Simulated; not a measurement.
# How bonds meet in 56SiO₂–25CaO–19BaO (mol %) glass

A 56SiO₂–25CaO–19BaO (mol %) glass at 3.20 g/cm³. 82 atoms were held at 4000 K as a melt, then quenched to 300 K at 10 K/ps, with the pair potential of Pedone and co-workers (2006). After that cell and atoms were relaxed with revPBE, which took the density from 3.34 to 3.20 g/cm³.

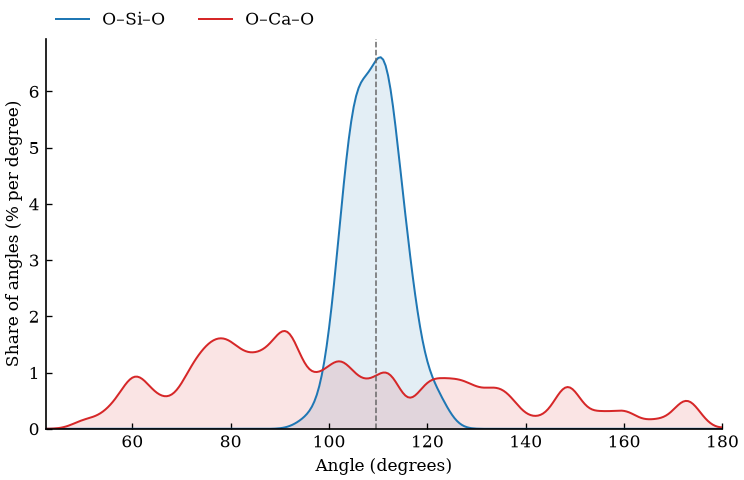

The O–Si–O angles average 109.4° with a standard deviation of 5.1°; every Si atom has four neighbours, and a regular tetrahedron has 109.5° (dashed). The O–Ca–O angles average 102.6° with a standard deviation of 30.1°; 3 of the 8 Ca atoms have six neighbours, 2 five, 1 four, 1 seven and 1 eight, counted to 3.3 Å. The curves are smoothed by 2.5°.

Values given without a source come from calculations.

Measured cost: 5.9 min on 4 threads of Arm Neoverse V1, shared host (cell relaxation, revPBE, Ba3Ca4Si9O25, 82 atoms, k-mesh 1×1×1, cutoff 420 eV).
